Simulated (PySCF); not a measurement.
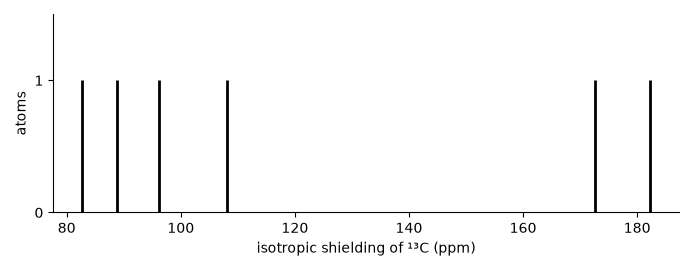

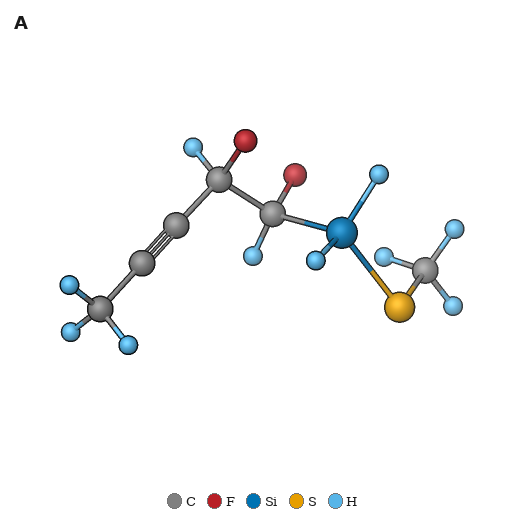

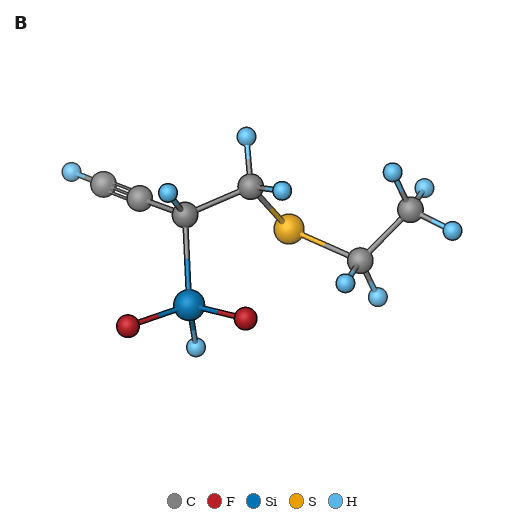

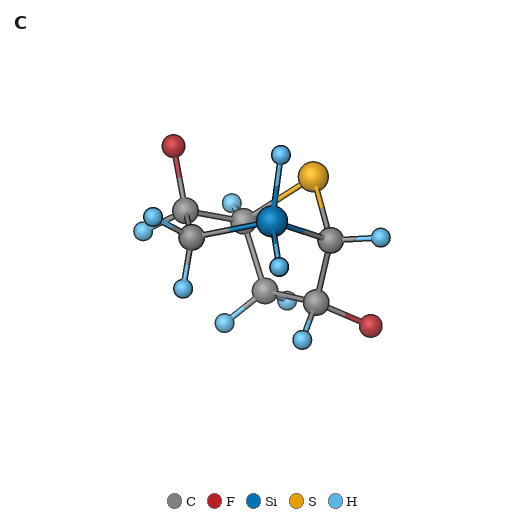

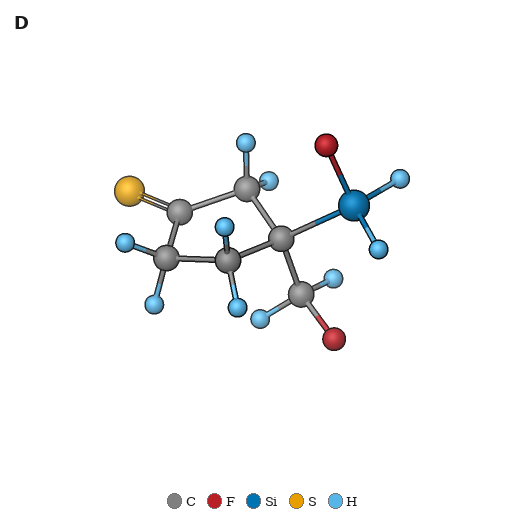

The sticks are computed shieldings of one of the molecules, for one fixed geometry (GFN2-xTB) with near-equal lines merged to their mean. Low shielding means a high chemical shift. Method: GIAO PBE0/pcSseg-1 NMR shielding, non-relativistic, gas phase (PySCF 2.14.0).

> Match the spectrum to a structure.

A, `CC#C[C@@H](F)[C@@H](F)[SiH2]SC`. Its 6 C atoms give lines at 82.6, 88.9, 96.3, 108.1, 172.5, 182.3 ppm.

The geometry is semi-empirical. Around Si such bond lengths and angles can be off by a tenth of an ångström or more and by several degrees, and values that hang on the shape move with them.

Run times: 4 timed runs behind this (PBE0/pcSseg-1 NMR shielding; inputs of 20 atoms) took 98 s to 2.3 min of wall time each, on one thread of Arm Neoverse N1. The hosts were shared, so the times are rough.
